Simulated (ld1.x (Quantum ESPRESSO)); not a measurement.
# A PAW potential for magnesium, from input to tests

Task: generate the file, and judge it by its errors in other configurations, its logarithmic derivatives, its ghosts and its cutoff.

Method: ld1.x (Quantum ESPRESSO) 7.5, PBE, scalar-relativistic.

## Step 1: The design

Typed settings, in words:

* element: magnesium (Mg, Z = 12)
* type: PAW
* frozen core: [He]
* valence charge: 10
* reference configuration: 2s2 2p6 3s1.5 3p0 (charge +0.5)
* partial waves: 2s (bound): rcut 1.20, rcutus 1.55 bohr; 3s (bound): rcut 1.20, rcutus 1.55 bohr; 2p (bound): rcut 1.00, rcutus 1.20 bohr; 3p (bound, empty): rcut 1.00, rcutus 1.20 bohr
* local potential: all-electron potential smoothed inside 0.90 bohr (lloc = -2)
* core correction: Bessel-smoothed model core inside 1.00 bohr
* augmentation charge: BESSEL, radius 1.15 bohr

The nodes and maxima of the atom's own shells, from an earlier all-electron run, set the scale for the radii.

All-electron outer shells of the reference configuration (PBE, scalar-relativistic, ld1.x):

```tsv
shell	level (eV)	outermost node (bohr)	outermost maximum (bohr)
1s	-1263.97	–	0.09
2s	-84.11	0.18	0.54
2p	-50.87	–	0.48
3s	-7.92	0.90	2.47
3p	-4.04	0.95	3.13
3d	-0.80	–	6.30
```

## Step 2: The generation run

File Mg.in:

```
 &input
   title='Mg', zed=12., rel=1, dft='PBE', iswitch=3,
   config='[Ne] 3s1.5 3p0',
   nld=2, rlderiv=1.70, eminld=-8.0, emaxld=5.0, deld=0.04
 /
 &inputp
   pseudotype=3, lpaw=.true., tm=.true., lloc=-2, rcloc=0.90,
   nlcc=.true., new_core_ps=.true., rcore=1.00,
   which_augfun='BESSEL', rmatch_augfun=1.15,
   file_pseudopw='Mg.UPF', file_wfcaegen='ae.wfc', file_wfcncgen='nc.wfc', file_beta='beta', file_chi='chi', file_wfcusgen='us.wfc'
 /
4
2S  1  0   2.00   0.00  1.20  1.55  0.0
3S  2  0   1.50   0.00  1.20  1.55  0.0
2P  2  1   6.00   0.00  1.00  1.20  0.0
3P  3  1   0.00   0.00  1.00  1.20  0.0
 &test
   configts(1)='2s2 2p6 3s1.5 3p0'
 /
```

Run with:

```
$ ld1.x < Mg.in > Mg.out
```

What the program wrote to Mg.out (without the banner and most projector matrices):

```text
     Program LD1 v.7.5
     --------------------------- All-electron run ----------------------------

     Mg
     scalar relativistic calculation

     atomic number is 12.00
     dft =PBE   lsd =0 sic =0 latt =0  beta=0.20 tr2=1.0E-14
     Exchange-correlation= PBE
                           (   1   4   3   4   0   0   0)
     mesh =1129 r(mesh) = 100.99726 a.u. xmin = -7.00 dx = 0.01250
     1 Ry =  13.60569312 eV, c = 137.03599908

     n l     nl                  e(Ry)          e(Ha)          e(eV)
     1 0     1S 1( 2.00)       -92.9001       -46.4500     -1263.9699
     2 0     2S 1( 2.00)        -6.1817        -3.0909       -84.1068
     2 1     2P 1( 6.00)        -3.7391        -1.8695       -50.8725
     3 0     3S 1( 1.50)        -0.5821        -0.2910        -7.9196
     3 1     3P 1( 0.00)        -0.2970        -0.1485        -4.0412

     final scf error:  6.0E-16 reached in  24 iterations

     Etot =    -400.329531 Ry,    -200.164766 Ha,   -5446.760748 eV

     Ekin =     400.807332 Ry,     200.403666 Ha,    5453.261564 eV
     Encl =    -956.904496 Ry,    -478.452248 Ha,  -13019.348926 eV
     Eh   =     188.259528 Ry,      94.129764 Ha,    2561.401371 eV
     Exc  =     -32.491895 Ry,     -16.245948 Ha,    -442.074756 eV

     normalization and overlap integrals

     s(1S/1S) =  1.000000  <r> =   0.1306  <r2> =    0.0230  r(max) =   0.0854
     s(2S/2S) =  1.000000  <r> =   0.6969  <r2> =    0.5850  r(max) =   0.5434
     s(2P/2P) =  1.000000  <r> =   0.6887  <r2> =    0.6097  r(max) =   0.4796
     s(3S/3S) =  1.000000  <r> =   2.9549  <r2> =   10.1445  r(max) =   2.4660
     s(3P/3P) =  1.000000  <r> =   3.8914  <r2> =   17.8111  r(max) =   3.1271

     ------------------------ End of All-electron run ------------------------

     --------------------- Generating PAW atomic setup --------------------

      Generating local potential from pseudized AE potential:
      Matching radius rcloc =   0.9000
      Enforcing V''(0)=0 (lloc=-2)

      Local pseudo, rcloc= 0.896 Estimated cut-off energy=    38.20 Ry

      Computing core charge for nlcc:

       r > 1.00 : true rho core
      Core charge pseudized with two Bessel functions
      Integrated core pseudo-charge :   0.00
      Wfc-us  2S rcutus= 1.553  Estimated cut-off energy=    23.01 Ry
      Wfc-us  3S rcutus= 1.553  Estimated cut-off energy=    48.54 Ry
      Wfc-us  2P rcutus= 1.209  Estimated cut-off energy=    56.14 Ry
      Wfc-us  3P rcutus= 1.209  Estimated cut-off energy=   106.89 Ry

     Required augmentation: BESSEL   radius:    1.150000
     Suggested rho cutoff for augmentation:  41.17 Ry

     Estimated PAW energy = -141.059387 Ryd

     The PAW screened D coefficients
    -3.38807     1.14386     0.00000     0.00000
     1.14386     0.30293     0.00000     0.00000
     0.00000     0.00000    -3.93371    -0.66581
     0.00000     0.00000    -0.66581    -0.39727

     The PAW descreened D coefficients (US)
     0.25578    -0.93084     0.00000     0.00000
    -0.93084    -1.85361     0.00000     0.00000
     0.00000     0.00000    -1.07858    -0.74883
     0.00000     0.00000    -0.74883    -0.56394

     ------------------- End of pseudopotential generation -------------------

     [... the all-electron block is printed once more ...]


     Computing logarithmic derivative in   1.70551
     Computing logarithmic derivative in   1.70551
     Computing the partial wave expansion
     R is outside the sphere for l=    0 j= 0.00
     R is outside the sphere for l=    0 j= 0.00
     R is outside the sphere for l=    1 j= 0.00
     R is outside the sphere for l=    1 j= 0.00

     ---------------------- Testing the pseudopotential ----------------------

     Mg
     scalar relativistic calculation

     atomic number is 12.00   valence charge is 10.00
     dft = SLA  PW   PBX  PBC   lsd =0 sic =0 latt =0  beta=0.20 tr2=1.0E-14
     mesh =1129 r(mesh) = 100.99726 xmin = -7.00 dx = 0.01250

     n l     nl             e AE (Ry)        e PS (Ry)    De AE-PS (Ry)
     1 0     2S   1( 2.00)       -6.18174       -6.18190        0.00017
     2 1     2P   1( 6.00)       -3.73906       -3.73919        0.00013
     2 0     3S   1( 1.50)       -0.58208       -0.58212        0.00004
     3 1     3P   1( 0.00)       -0.29702       -0.29702        0.00000

     eps = 8.3E-15  iter = 16

     Etot =    -400.329531 Ry,    -200.164766 Ha,   -5446.760748 eV
     Etotps =  -141.059340 Ry,     -70.529670 Ha,   -1919.210088 eV

     Ekin =     130.753168 Ry,      65.376584 Ha,    1778.987473 eV
     Encl =    -335.064224 Ry,    -167.532112 Ha,   -4558.781012 eV
     Ehrt =      95.743436 Ry,      47.871718 Ha,    1302.655807 eV
     Ecxc =     -32.491719 Ry,     -16.245859 Ha,    -442.072356 eV
     (Ecc =      -0.000015 Ry,      -0.000007 Ha,      -0.000202 eV)

     ---------------------- End of pseudopotential test ----------------------
```

It took 0.91 s on 1 thread of Neoverse-V2, shared host. This counts the later configuration tests of the new file too.

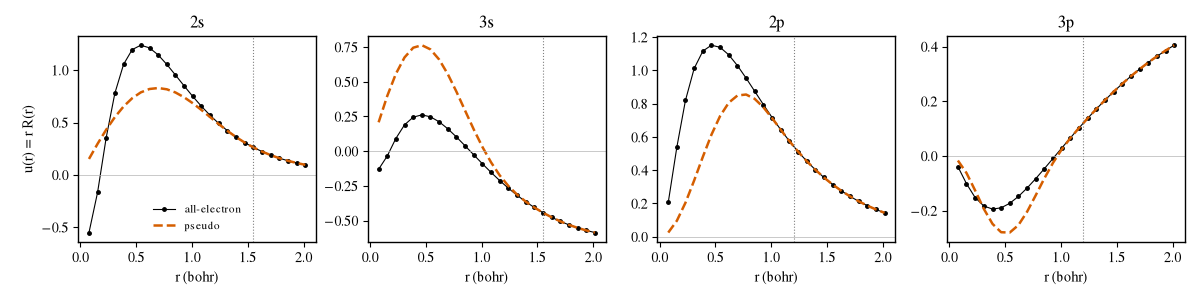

Bound waves of the atom and their pseudo partners (2s, 3s, 2p, 3p), with the matching radii dotted. The curves join 26 sampled radii.

## Step 3: Configuration tests

File Mg.test.in:

```
 &input
   title='Mg', zed=12., rel=1, dft='PBE', iswitch=2,
   config='[Ne] 3s1.5 3p0'
 /
 &test
   file_pseudo='Mg.UPF', nconf=8,
   configts(1)='2s2 2p6 3s1.5 3p0',
   configts(2)='2s2 2p6 3s2 3p0',
   configts(3)='2s2 2p6 3s1 3p0',
   configts(4)='2s2 2p6 3s0 3p0',
   configts(5)='2s2 2p5 3s2 3p0',
   configts(6)='2s2 2p6 3s0 3p1',
   configts(7)='2s2 2p6 3s0 3p2',
   configts(8)='2s2 2p6 3s1 3p1'
 /
```

Run with:

```
$ ld1.x < Mg.test.in > Mg.test.out
```

Mg.test.out, the pseudopotential blocks:

```text
     ---------------------- Testing the pseudopotential ----------------------

     Mg
     scalar relativistic calculation

     atomic number is 12.00   valence charge is 10.00
     dft =SLA  PW   PBX  PBC   lsd =0 sic =0 latt =0  beta=0.20 tr2=1.0E-14
     mesh =1129 r(mesh) = 100.99726 xmin = -7.00 dx = 0.01250

     n l     nl             e AE (Ry)        e PS (Ry)    De AE-PS (Ry)
     1 0     2S   1( 2.00)       -6.18174       -6.18190        0.00016
     2 1     2P   1( 6.00)       -3.73906       -3.73919        0.00013
     2 0     3S   1( 1.50)       -0.58208       -0.58212        0.00004
     3 1     3P   1( 0.00)       -0.29702       -0.29702        0.00000

     eps = 2.0E-15  iter = 15

     Etot =    -400.329531 Ry,    -200.164766 Ha,   -5446.760749 eV
     Etotps =  -141.059340 Ry,     -70.529670 Ha,   -1919.210086 eV

     Ekin =     130.753144 Ry,      65.376572 Ha,    1778.987151 eV
     Encl =    -335.064229 Ry,    -167.532115 Ha,   -4558.781081 eV
     Ehrt =      95.743469 Ry,      47.871735 Ha,    1302.656264 eV
     Ecxc =     -32.491724 Ry,     -16.245862 Ha,    -442.072421 eV
     (Ecc =      -0.000015 Ry,      -0.000007 Ha,      -0.000202 eV)

     ---------------------- End of pseudopotential test ----------------------
```

7 tests gave no usable energy difference (2s2 2p6 3s2 3p0; 2s2 2p6 3s1 3p0; 2s2 2p6 3s0 3p0; 2s2 2p5 3s2 3p0; others); the test run stopped with "negative norm?".

## Step 4: Does it scatter like the atom?

Taken from the files of the generation run. The phase is arctan(r·u′/u) with u = r·R, unwrapped, with energies in Ry. A pole is an energy at which the radial function vanishes at the test radius. The pseudo phase is shifted by a multiple of π to meet the all-electron one at the reference energy. Levels narrower than the energy grid can be missing from the poles. Left out: s, where the overlap operator is not positive , so their phases aren't trusted. The last column is the largest difference on the grid between −1 and +1 Ry.

| channel | radius (bohr) | reference (Ry) | poles AE | poles PS | window around the reference with phases within 0.05 rad (Ry) | largest difference near zero (rad) |
| --- | --- | --- | --- | --- | --- | --- |
| p | 1.71 | -0.30 | -3.52 | -3.52 | the whole range | 0.000 |

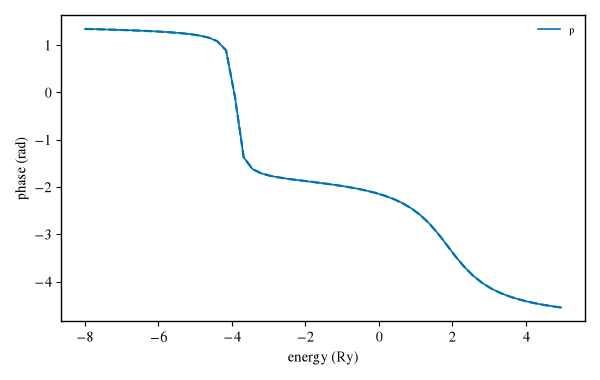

All-electron (solid) and pseudo (dashed) phases against energy.

## Step 5: Cutoff and ghost test in a Bessel basis

A separate test, outside the generator: the pseudo-atom's Hamiltonian at the reference potential is diagonalised in spherical Bessel functions j_l(qr) that vanish at 20 bohr, with q² up to the cutoff.

No cutoffs are read. The overlap operator is not positive in s (lowest eigenvalue -42.757), so the test is not defined there. The ghost test is not conclusive.

## Step 6: Summary of results

| quantity | value |
| --- | --- |
| cutoffs | not determined |
| bound ghosts | not determined |
| configuration tests | no usable energy difference |
| largest phase difference near zero energy, channels read | 0.000 rad |
| lowest eigenvalue of the overlap (Bessel basis) | -42.757 (s) |

In words: The overlap operator is not positive definite in s, so a plane-wave run would break down once the basis is large enough. The test run broke off, so later configurations gave nothing; no test gave an energy difference. No cutoffs are read. Ghosts could not be judged. Near zero energy the phases of the channels with partial waves that could be evaluated agree within 0.001 rad.
